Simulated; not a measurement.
# Ru3N: a trial structure relaxed, part 2 of 3

Aim: relax Ru3N from this start, TiAl3 (D0_22) type (I4/mmm, No. 139), and see where it ends.

DFT PBE, scalar-relativistic, plane waves, PAW.

## Step 3: Coarse relaxation

File input.yaml:

```yaml
crystal:
  lattice:
    - [-1.7285691923, 1.7285691923, 3.8612194945]
    - [1.7285691923, -1.7285691923, 3.8612194945]
    - [1.7285691923, 1.7285691923, -3.8612194945]
  atoms:
    - { symbol: Ru, position: [0.5, 0.5, 0.0] }
    - { symbol: Ru, position: [0.25, 0.75, 0.5] }
    - { symbol: Ru, position: [0.75, 0.25, 0.5] }
    - { symbol: "N", position: [0.0, 0.0, 0.0] }
basis:
  ecutwfc: 420
kpoints:
  mp_grid: { grid: [8, 8, 8] }
hamiltonian:
  xc: pbe
scf:
  occupations: { method: gaussian, width: 0.1 }
  lower_state_search: "off"
output:
  forces: true
  stress: true
  eigenvalues: true
relax:
  adjacent_minimum: "off"
  f_tol: 0.04
  max_steps: 70
  cell: { stress_tol: 0.4 }
```

Run with:

```sh
dft run input.yaml --threads 1 --pin off --max-ram 2560MiB --backend cpu --events-out ev --progress --plain --runs-dir out
```

Output:

```text
Warning: RAYON_NUM_THREADS=1 ignored (pool sized by the plan → 1); use --threads N
Engine: dft, x86_64-unknown-linux-gnu
Pseudopotentials: kind: paw
Pseudopotential: Ru, paw, valence charge 16, recommended cutoff 420 eV (normal), Ru.paw
Pseudopotential: N, paw, valence charge 5, recommended cutoff 420 eV (normal), N.paw
Functional definition: PBE
  parameter kappa = 0.804
  parameter beta = 0.06672455060314922
  exchange = pbe_x(kappa = kappa, mu = beta*pi^2/3)
  correlation = pbe_c(beta = beta)
Crystal: 4 atoms, lattice volume = 46.149 Å³
Basis set: ecut = 420 eV, 917 PW (Γ), exchange–correlation on 64×64×64 points (8 copies of the dense FFT grid, shifted against one another)
Bands: 32, of which v1, the nominal top of the filled ones, is band 27 counted from 1 (26 counted from 0)
Symmetry: 16 space group operations
Space group: I4/mmm (ITA 139), of the structure as read, at distance tolerance 3.6e-5 Å
k-points: 59 of 512
Non-local potential: Ru, projectors of the file, l = 0: 3, l = 1: 2, l = 2: 2, l = 3: 1
Non-local potential: N, projectors of the file, l = 0: 2, l = 1: 2, l = 2: 1
PAW form: soft (Blöchl's): semilocal exchange-correlation on the pseudo side does not see the compensation charge
PAW one-centre angular grid: Ru, 590 points (default); XC on 64 Gauss nodes
PAW one-centre angular grid: N, 110 points (default); XC on 64 Gauss nodes
Initial density: superposition of atomic densities (neutral atoms: chi_scale 0, normalization atom), corrected by the library's trained network
Initial wavefunctions: pseudopotential atomic-orbital guess
Functional: x = pbe(κ = 0.804, μ = 0.2195149727645171), c = pbe(β = 0.06672455060314922)
SCF iter   1: F=—  HF=-18014.664256 eV  |F-HF|=—  |Δ(HF+E_count)|=         —  Δρ=2.27e-2  dr2=3.20e-1  ethr=1.77e-3  ⟨swp⟩=5.4  Hψ=6946  notcnv=0
preconditioner: auto → Kerker (q_TF=auto, 2.792 Å⁻¹)  [metal: Δε(μ)=0.023 eV  Ē_g=5.772 eV  σ=0.100 eV  W_gap=0.13  n_scr=14 (ndim 8)  ℏωp=29.4 eV  f_vac=0.000  D(μ)=2.93/eV (n_scr^D=32)]
SCF iter   2: F=—  HF=-18014.641660 eV  |F-HF|=—  |Δ(HF+E_count)|=   2.26e-2  Δρ=1.01e-2  dr2=6.89e-2  ethr=6.04e-4  ⟨swp⟩=1.0  Hψ=2360  notcnv=0
SCF iter   3: F=—  HF=-18014.636408 eV  |F-HF|=—  |Δ(HF+E_count)|=   5.25e-3  Δρ=1.53e-3  dr2=1.21e-3  ethr=1.30e-4  ⟨swp⟩=1.1  Hψ=1861  notcnv=0
SCF iter   4: F=—  HF=-18014.636229 eV  |F-HF|=—  |Δ(HF+E_count)|=   1.80e-4  Δρ=3.21e-4  dr2=5.14e-5  ethr=2.28e-6  ⟨swp⟩=2.4  Hψ=3250  notcnv=0
SCF iter   5: F=—  HF=-18014.636228 eV  |F-HF|=—  |Δ(HF+E_count)|=   6.05e-7  Δρ=7.54e-5  dr2=2.87e-6  ethr=9.70e-8  ⟨swp⟩=1.4  Hψ=2065  notcnv=0  defer=4
SCF iter   6: F=—  HF=-18014.636228 eV  |F-HF|=—  |Δ(HF+E_count)|=   3.99e-7  Δρ=1.85e-5  dr2=1.40e-7  ethr=5.41e-9  ⟨swp⟩=2.4  Hψ=2885  notcnv=0  defer=4
SCF iter   7: F=-18014.636228 eV  HF=-18014.636228 eV  |F-HF|=7.12e-9  |Δ(HF+E_count)|=   4.07e-9  Δρ=6.70e-6  dr2=1.94e-8  ethr=1.89e-10  ⟨swp⟩=5.9  Hψ=6402  notcnv=0
SCF 1 converged in 7 iterations: F = -18014.636228 eV  dr2 = 1.94e-8
relax step   1: F+E_penalty+E_count = -18014.63622770 eV  Δ(F+E_penalty+E_count) = +0.000e0 eV  max|allowed force component| = 2.429e-17 eV/Å  Δτ_max = 0.0000 Å  P = +24.994 GPa  Ω = 46.149 Å³  (7 SCF iters, dr2 threshold 1.00e-7 eV, accepted)
Crystal: 4 atoms, lattice volume = 51.550 Å³
Basis set: ecut = 420 eV, 1001 PW (Γ), exchange–correlation on 64×64×64 points (8 copies of the dense FFT grid, shifted against one another)
Initial density: handed on by an earlier stage of this run
Initial wavefunctions: those handed on with the density
iter 1 solved again at ethr=3.38e-4 eV; its pass at ethr=3.10e-3 eV (dr2=1.79e-1 eV) is discarded
SCF iter   1: F=—  HF=-18014.903680 eV  |F-HF|=—  |Δ(HF+E_count)|=         —  Δρ=1.39e-2  dr2=1.79e-1  ethr=3.38e-4  ⟨swp⟩=2.0  Hψ=8591  notcnv=0
preconditioner: auto → Kerker (q_TF=auto, 2.741 Å⁻¹)  [metal: Δε(μ)=0.024 eV  Ē_g=5.047 eV  σ=0.100 eV  W_gap=0.13  n_scr=14 (ndim 8)  ℏωp=27.9 eV  f_vac=0.000  D(μ)=3.61/eV (n_scr^D=36)]
SCF iter   2: F=—  HF=-18014.893354 eV  |F-HF|=—  |Δ(HF+E_count)|=   1.03e-2  Δρ=6.91e-3  dr2=4.83e-2  ethr=3.38e-4  ⟨swp⟩=1.0  Hψ=1888  notcnv=0
SCF iter   3: F=—  HF=-18014.888972 eV  |F-HF|=—  |Δ(HF+E_count)|=   4.38e-3  Δρ=1.11e-3  dr2=9.46e-4  ethr=9.11e-5  ⟨swp⟩=1.0  Hψ=1890  notcnv=0
SCF iter   4: F=—  HF=-18014.888818 eV  |F-HF|=—  |Δ(HF+E_count)|=   1.54e-4  Δρ=2.06e-4  dr2=2.69e-5  ethr=1.79e-6  ⟨swp⟩=2.4  Hψ=2836  notcnv=0
SCF iter   5: F=—  HF=-18014.888813 eV  |F-HF|=—  |Δ(HF+E_count)|=   5.78e-6  Δρ=5.69e-5  dr2=1.80e-6  ethr=5.08e-8  ⟨swp⟩=2.4  Hψ=2728  notcnv=0
SCF iter   6: F=-18014.888813 eV  HF=-18014.888813 eV  |F-HF|=4.27e-8  |Δ(HF+E_count)|=   9.70e-8  Δρ=1.53e-5  dr2=1.11e-7  ethr=7.55e-10  ⟨swp⟩=5.0  Hψ=7198  notcnv=0
the search or the solves at the SCF's close seem to have found levels that the self-consistency loop had missed (the run counts 1). By its estimate they hold under 1e-12 electrons; where the run keeps them, the occupations were computed again with them
SCF 2 converged in 6 iterations: F = -18014.888813 eV  dr2 = 1.11e-7
relax step   2: F+E_penalty+E_count = -18014.88881250 eV  Δ(F+E_penalty+E_count) = -2.526e-1 eV  max|allowed force component| = 1.995e-17 eV/Å  Δτ_max = 0.0000 Å  P = -7.697 GPa  Ω = 51.550 Å³  energy of the carried Pulay correction = -8.126e-3 eV  (6 SCF iters, dr2 threshold 4.00e-7 eV, accepted)
Crystal: 4 atoms, lattice volume = 50.174 Å³
Basis set: ecut = 420 eV, 993 PW (Γ), exchange–correlation on 64×64×64 points (8 copies of the dense FFT grid, shifted against one another)
iter 1 solved again at ethr=2.04e-6 eV; its pass at ethr=3.10e-3 eV (dr2=1.08e-3 eV) is discarded
SCF iter   1: F=—  HF=-18014.939784 eV  |F-HF|=—  |Δ(HF+E_count)|=         —  Δρ=1.95e-3  dr2=9.02e-4  ethr=2.04e-6  ⟨swp⟩=2.0  Hψ=9971  notcnv=0
preconditioner: auto → Kerker (q_TF=auto, 2.753 Å⁻¹)  [metal: Δε(μ)=0.024 eV  Ē_g=5.208 eV  σ=0.100 eV  W_gap=0.13  n_scr=14 (ndim 8)  ℏωp=28.2 eV  f_vac=0.000  D(μ)=3.57/eV (n_scr^D=36)]
SCF iter   2: F=—  HF=-18014.939767 eV  |F-HF|=—  |Δ(HF+E_count)|=   1.71e-5  Δρ=1.12e-3  dr2=2.97e-4  ethr=1.70e-6  ⟨swp⟩=1.0  Hψ=1888  notcnv=0
SCF iter   3: F=—  HF=-18014.939756 eV  |F-HF|=—  |Δ(HF+E_count)|=   1.11e-5  Δρ=1.56e-4  dr2=1.27e-5  ethr=5.61e-7  ⟨swp⟩=2.4  Hψ=2676  notcnv=0
SCF iter   4: F=—  HF=-18014.939754 eV  |F-HF|=—  |Δ(HF+E_count)|=   1.97e-6  Δρ=3.13e-5  dr2=5.85e-7  ethr=2.40e-8  ⟨swp⟩=2.5  Hψ=2636  notcnv=0
iter 5 did not close the SCF: its close was put off for the readings that it lacked (scf_convergence_deferred on its scf_iter line)
SCF iter   5: F=-18014.939754 eV  HF=-18014.939754 eV  |F-HF|=6.09e-9  |Δ(HF+E_count)|=   6.12e-8  Δρ=6.19e-6  dr2=1.75e-8  ethr=1.10e-9  ⟨swp⟩=2.2  Hψ=2752  notcnv=0
SCF iter   6: F=-18014.939754 eV  HF=-18014.939754 eV  |F-HF|=1.24e-10  |Δ(HF+E_count)|=  7.13e-10  Δρ=1.08e-6  dr2=4.69e-10  ethr=3.30e-11  ⟨swp⟩=1.7  Hψ=5518  notcnv=0
SCF 3 converged in 6 iterations: F = -18014.939754 eV  dr2 = 4.69e-10
relax step   3: F+E_penalty+E_count = -18014.93975403 eV  Δ(F+E_penalty+E_count) = -5.094e-2 eV  max|allowed force component| = 6.072e-18 eV/Å  Δτ_max = 0.0000 Å  P = -1.287 GPa  Ω = 50.174 Å³  energy of the carried Pulay correction = -6.136e-3 eV  (6 SCF iters, dr2 threshold 4.00e-7 eV, accepted)
Crystal: 4 atoms, lattice volume = 49.770 Å³
iter 1 solved again at ethr=6.01e-6 eV; its pass at ethr=3.10e-3 eV (dr2=3.18e-3 eV) is discarded
SCF iter   1: F=—  HF=-18014.948422 eV  |F-HF|=—  |Δ(HF+E_count)|=         —  Δρ=2.24e-3  dr2=3.03e-3  ethr=6.01e-6  ⟨swp⟩=2.0  Hψ=9657  notcnv=0
preconditioner: auto → Kerker (q_TF=auto, 2.757 Å⁻¹)  [metal: Δε(μ)=0.019 eV  Ē_g=5.251 eV  σ=0.100 eV  W_gap=0.11  n_scr=14 (ndim 8)  ℏωp=28.3 eV  f_vac=0.000  D(μ)=3.96/eV (n_scr^D=36)]
SCF iter   2: F=—  HF=-18014.948280 eV  |F-HF|=—  |Δ(HF+E_count)|=   1.42e-4  Δρ=1.20e-3  dr2=9.40e-4  ethr=5.72e-6  ⟨swp⟩=1.0  Hψ=1888  notcnv=0
SCF iter   3: F=—  HF=-18014.948202 eV  |F-HF|=—  |Δ(HF+E_count)|=   7.83e-5  Δρ=1.64e-4  dr2=1.88e-5  ethr=1.77e-6  ⟨swp⟩=1.0  Hψ=1888  notcnv=0
SCF iter   4: F=—  HF=-18014.948196 eV  |F-HF|=—  |Δ(HF+E_count)|=   6.26e-6  Δρ=3.25e-5  dr2=5.56e-7  ethr=3.54e-8  ⟨swp⟩=2.5  Hψ=2850  notcnv=0
iter 5 did not close the SCF: its close was put off for the readings that it lacked (scf_convergence_deferred on its scf_iter line)
SCF iter   5: F=-18014.948196 eV  HF=-18014.948196 eV  |F-HF|=9.19e-9  |Δ(HF+E_count)|=   9.46e-8  Δρ=8.30e-6  dr2=3.42e-8  ethr=1.05e-9  ⟨swp⟩=2.6  Hψ=2683  notcnv=0
SCF iter   6: F=-18014.948196 eV  HF=-18014.948196 eV  |F-HF|=5.09e-10  |Δ(HF+E_count)|=   1.94e-9  Δρ=2.04e-6  dr2=1.65e-9  ethr=6.46e-11  ⟨swp⟩=1.9  Hψ=5624  notcnv=0
SCF 4 converged in 6 iterations: F = -18014.948196 eV  dr2 = 1.65e-9
relax step   4: F+E_penalty+E_count = -18014.94819562 eV  Δ(F+E_penalty+E_count) = -8.442e-3 eV  max|allowed force component| = 8.674e-18 eV/Å  Δτ_max = 0.0000 Å  P = +0.736 GPa  Ω = 49.770 Å³  energy of the carried Pulay correction = -5.537e-3 eV  (6 SCF iters, dr2 threshold 4.00e-7 eV, accepted)
Crystal: 4 atoms, lattice volume = 49.901 Å³
iter 1 solved again at ethr=1.32e-5 eV; its pass at ethr=3.10e-3 eV (dr2=7.02e-3 eV) is discarded
SCF iter   1: F=—  HF=-18014.951601 eV  |F-HF|=—  |Δ(HF+E_count)|=         —  Δρ=2.98e-3  dr2=7.04e-3  ethr=1.32e-5  ⟨swp⟩=1.1  Hψ=7980  notcnv=0
preconditioner: auto → Kerker (q_TF=auto, 2.756 Å⁻¹)  [metal: Δε(μ)=0.012 eV  Ē_g=5.234 eV  σ=0.100 eV  W_gap=0.07  n_scr=14 (ndim 8)  ℏωp=28.3 eV  f_vac=0.000  D(μ)=4.38/eV (n_scr^D=60)]
SCF iter   2: F=—  HF=-18014.951208 eV  |F-HF|=—  |Δ(HF+E_count)|=   3.93e-4  Δρ=1.49e-3  dr2=1.97e-3  ethr=1.32e-5  ⟨swp⟩=1.0  Hψ=1888  notcnv=0
SCF iter   3: F=—  HF=-18014.951025 eV  |F-HF|=—  |Δ(HF+E_count)|=   1.84e-4  Δρ=2.39e-4  dr2=5.08e-5  ethr=3.71e-6  ⟨swp⟩=1.0  Hψ=1888  notcnv=0
SCF iter   4: F=—  HF=-18014.951010 eV  |F-HF|=—  |Δ(HF+E_count)|=   1.51e-5  Δρ=5.84e-5  dr2=1.72e-6  ethr=9.58e-8  ⟨swp⟩=2.0  Hψ=2106  notcnv=0
iter 5 did not close the SCF: its close was put off for the readings that it lacked (scf_convergence_deferred on its scf_iter line)
SCF iter   5: F=-18014.951009 eV  HF=-18014.951009 eV  |F-HF|=7.60e-8  |Δ(HF+E_count)|=   4.31e-7  Δρ=1.85e-5  dr2=1.76e-7  ethr=3.24e-9  ⟨swp⟩=2.0  Hψ=2877  notcnv=0
SCF iter   6: F=-18014.951009 eV  HF=-18014.951009 eV  |F-HF|=1.27e-9  |Δ(HF+E_count)|=   2.08e-8  Δρ=5.06e-6  dr2=1.06e-8  ethr=3.33e-10  ⟨swp⟩=2.0  Hψ=7129  notcnv=0
SCF 5 converged in 6 iterations: F = -18014.951009 eV  dr2 = 1.06e-8
relax step   5: F+E_penalty+E_count = -18014.95100913 eV  Δ(F+E_penalty+E_count) = -2.814e-3 eV  max|allowed force component| = 5.204e-18 eV/Å  Δτ_max = 0.0000 Å  P = -0.017 GPa  Ω = 49.901 Å³  energy of the carried Pulay correction = -5.725e-3 eV  (6 SCF iters, dr2 threshold 4.00e-7 eV, accepted)
Initial wavefunctions: pseudopotential atomic-orbital guess (no wavefunctions were taken with the density)
iter 1 solved again at ethr=1.05e-7 eV; its pass at ethr=3.10e-3 eV (dr2=5.56e-5 eV) is discarded
SCF iter   1: F=—  HF=-18014.959537 eV  |F-HF|=—  |Δ(HF+E_count)|=         —  Δρ=5.74e-4  dr2=2.98e-5  ethr=1.05e-7  ⟨swp⟩=3.0  Hψ=12175  notcnv=0
preconditioner: auto → Kerker (q_TF=auto, 2.756 Å⁻¹)  [metal: Δε(μ)=0.008 eV  Ē_g=5.233 eV  σ=0.100 eV  W_gap=0.04  n_scr=14 (ndim 8)  ℏωp=28.3 eV  f_vac=0.000  D(μ)=4.37/eV (n_scr^D=60)]
SCF iter   2: F=—  HF=-18014.959650 eV  |F-HF|=—  |Δ(HF+E_count)|=   1.13e-4  Δρ=2.90e-4  dr2=5.62e-6  ethr=5.62e-8  ⟨swp⟩=2.0  Hψ=2192  notcnv=0
SCF iter   3: F=—  HF=-18014.959692 eV  |F-HF|=—  |Δ(HF+E_count)|=   4.27e-5  Δρ=3.02e-5  dr2=1.23e-7  ethr=1.06e-8  ⟨swp⟩=2.0  Hψ=2684  notcnv=0
SCF iter   4: F=—  HF=-18014.959693 eV  |F-HF|=—  |Δ(HF+E_count)|=   6.14e-7  Δρ=2.27e-6  dr2=2.09e-9  ethr=2.32e-10  ⟨swp⟩=2.0  Hψ=2537  notcnv=0
iter 5 did not close the SCF: its close was put off for the readings that it lacked (scf_convergence_deferred on its scf_iter line)
SCF iter   5: F=-18014.959693 eV  HF=-18014.959693 eV  |F-HF|=1.16e-10  |Δ(HF+E_count)|=  1.67e-10  Δρ=6.11e-7  dr2=2.37e-10  ethr=3.94e-12  ⟨swp⟩=1.5  Hψ=2061  notcnv=0
SCF iter   6: F=-18014.959693 eV  HF=-18014.959693 eV  |F-HF|=7.28e-12  |Δ(HF+E_count)|=    0.00e0  Δρ=1.12e-7  dr2=4.22e-12  ethr=1.00e-12  ⟨swp⟩=2.0  Hψ=5574  notcnv=0
SCF 6 converged in 6 iterations: F = -18014.959693 eV  dr2 = 4.22e-12
relax step   6: F+E_penalty+E_count = -18014.95969307 eV  Δ(F+E_penalty+E_count) = -8.684e-3 eV  max|allowed force component| = 1.475e-17 eV/Å  Δτ_max = 0.0000 Å  P = +0.193 GPa  Ω = 49.901 Å³  stress off target by 3.42e-1 GPa  SCF on the basis re-selected at this cell (its energy is not comparable with the rows above)  (6 SCF iters)
basis re-selected at this cell: Δ(F+E_penalty+E_count) = -8.684e-3 eV, ΔP = +0.209 GPa vs the last step (what re-selecting the basis moved, of the pressure what is left beyond the Pulay correction that the steps carried, after the strain that the cell walked since its last selection, with what the two solves' SCF thresholds leave and, on support functions, any second-order correction that the steps lacked; it is no measure of the basis error at this ecutwfc). This SCF's stress stands 3.42e-1 GPa from its target on what of the cell is left free (relax.cell.stress_tol is 4.00e-1 GPa) and its largest allowed force component is 1.47e-17 eV/Å (relax.f_tol is 4.00e-2 eV/Å): within both
SCF converged after 6 iterations
Free energy (F): -18014.959693 eV
Harris-Foulkes:  -18014.959693 eV  (|F-HF|=7.28e-12)
Internal energy: -18014.937833 eV  (E = F + TS)
E sigma→0 (E₀):  -18014.948763 eV
Entropy (-TS):   -0.021860 eV (-5.465 meV/atom)
Fermi energy:    20.565083 eV
--- Per-component energies (eV) ---
  E_band       = -235.846574
  E_kinetic    = 1668.444250
  E_local      = -4341.163306  (includes V_loc(G=0)·N_el)
  E_nonlocal   = 1082.788348
  E_hartree    = 1414.998193
  E_xc         = -628.632425
  E_vxc        = -789.883182  (∫ρ·V_xc dr)
  E_paw        = -10510.355774  (= ΣΔE_a)
  E_vpaw       = -686.028624  (= ΣTr[D̂ρ^β])
  E_aug_tail   = -0.000453  (compensation charges beyond the density's cutoff)
  E_ewald      = -6701.016665
  E_smearing   = -0.021860  (= −TS)
  E_closure    = 0.000000  (closes the sum)
  Σ components = -18014.959693   (vs F -18014.959693, Δ=0.00e0)
--- Forces (eV/Å), atoms counted from 1 ---
  atom   1  Ru     0.00000000     0.00000000     0.00000000
  atom   2  Ru    -0.00000000    -0.00000000     0.00000000
  atom   3  Ru     0.00000000    -0.00000000     0.00000000
  atom   4  N     -0.00000000     0.00000000     0.00000000
  max |Σ_I F_I| component: 5.20e-17 eV/Å
--- Stress (GPa, compression-positive) ---
        0.342320      -0.000000       0.000000
       -0.000000       0.342320       0.000000
        0.000000       0.000000      -0.106656
  P = ⅓ Tr σ = 0.1927 GPa (1.927 kbar)
--- Band table (eV; the first three rows and the last of 59) ---
  k-point 0: bands = ["-52.4985", "-52.2824", "-52.1798", "-22.8761", "-22.7307", "-22.7307", "-22.4198", "-22.4198", "-22.1793", "-21.9590", "-21.9124", "-21.9124", "5.6318", "14.1899", "14.2309", "15.1663", "15.5488", "15.5488", "17.5438", "17.5438", "17.5530", "17.8337", "18.3202", "19.6420", "20.3444", "20.4386", "20.4386", "20.4542", "21.3117", "21.3117", "21.8435", "23.5785"]
  k-point 1: bands = ["-52.4831", "-52.2824", "-52.1950", "-22.9117", "-22.6835", "-22.6109", "-22.4802", "-22.4305", "-22.1331", "-22.0390", "-21.9734", "-21.9020", "5.7661", "14.3284", "14.5407", "14.8845", "15.6780", "15.7048", "17.3643", "17.4584", "17.6073", "17.8795", "18.3753", "19.3445", "20.1023", "20.1903", "20.5373", "21.0203", "21.6495", "21.6815", "21.7428", "22.8770"]
  k-point 2: bands = ["-52.4456", "-52.2824", "-52.2315", "-22.9835", "-22.5868", "-22.5683", "-22.5023", "-22.3158", "-22.2910", "-22.0541", "-22.0233", "-21.8836", "6.0181", "13.8441", "15.2166", "15.4259", "16.0300", "16.4267", "16.7698", "17.1518", "17.4910", "17.9124", "18.8226", "19.1231", "19.5167", "20.1988", "20.2084", "20.5146", "21.6842", "22.1405", "22.5222", "22.8513"]
  k-point 58: bands = ["-52.3936", "-52.3887", "-52.1803", "-22.8559", "-22.8559", "-22.4840", "-22.3762", "-22.2390", "-22.2390", "-22.1674", "-21.9629", "-21.9629", "5.9583", "13.6948", "14.2269", "15.3968", "15.3968", "15.5103", "15.8765", "17.3621", "17.3621", "17.4802", "18.9853", "19.6045", "20.5751", "20.5751", "21.7847", "21.9405", "21.9405", "22.3150", "22.4691", "22.7567"]
--- Relaxed structure (5 steps of the walk, 5 accepted, 1 SCFs on fresh bases) ---
  F+E_penalty+E_count = -18014.95969307 eV   max|allowed force component| = 1.475e-17 eV/Å   (the final SCF, on the basis selected at the relaxed cell)
  cell:  # Å, volume = 49.9009 Å³
    - [-1.8099874853367717, 1.8099874853367717, 3.80800153018759]
    - [1.8099874853367717, -1.8099874853367717, 3.80800153018759]
    - [1.8099874853367717, 1.8099874853367717, -3.80800153018759]
  atoms:
    - { symbol: Ru, position: [0.5, 0.5, 9.268124813081974e-33] }
    - { symbol: Ru, position: [0.25000000000000006, 0.75, 0.5] }
    - { symbol: Ru, position: [0.75, 0.25000000000000006, 0.5] }
    - { symbol: N, position: [8.026306596345555e-34, -7.508206757065178e-33, -6.994717265454675e-33] }
```

Wall time 64 s (1 thread of Intel Xeon at 2.50GHz (Skylake/Cascade Lake), shared host); peak memory 0.41 GiB.

The steps of the relaxation:

```csv
step,E - E(step 1) (eV/cell),largest force component (eV/Å),pressure (GPa),volume (Å³)
1,0.0000,0.0000,24.99,46.15
2,-0.2526,0.0000,-7.70,51.55
3,-0.3035,0.0000,-1.29,50.17
4,-0.3120,0.0000,0.74,49.77
5,-0.3148,0.0000,-0.02,49.90
6,-0.3235,0.0000,0.19,49.90
```

Step 1 is the start. Step 6 repeats the geometry before it on a plane-wave basis chosen anew for that cell, so its energy need not be comparable with the rows above.

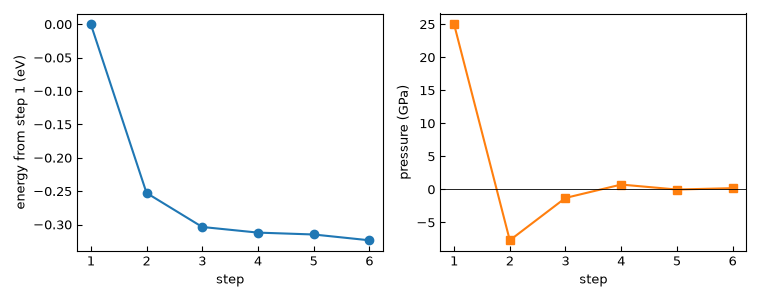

Energy and pressure along the relaxation.

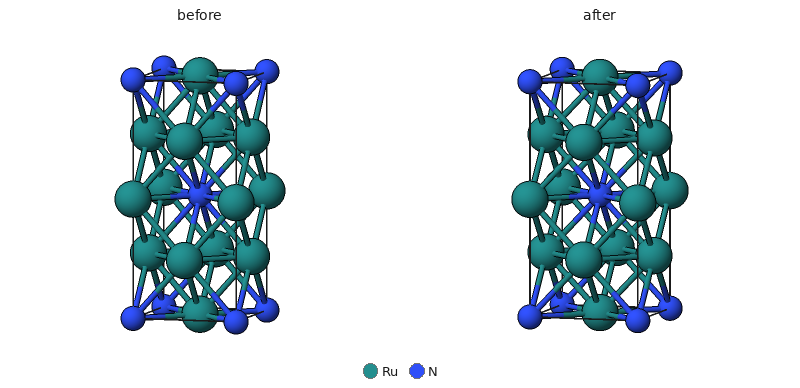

Before and after, at one scale.

Lengths and angles in the start's conventional setting:

|  | before | after | change |
| --- | --- | --- | --- |
| a (Å) | 3.457 | 3.620 | +4.7 % |
| b (Å) | 3.457 | 3.620 | +4.7 % |
| c (Å) | 7.722 | 7.616 | -1.4 % |
| volume (Å³/atom) | 11.54 | 12.48 | +8.1 % |
| shortest distance (Å) | 2.445 | 2.560 | +4.7 % |
| space group (0.01 Å) | I4/mmm | I4/mmm | same |

The run keeps the 16 symmetry operations of the start, so it could not have lowered the symmetry.

[end of part 2 of 3]
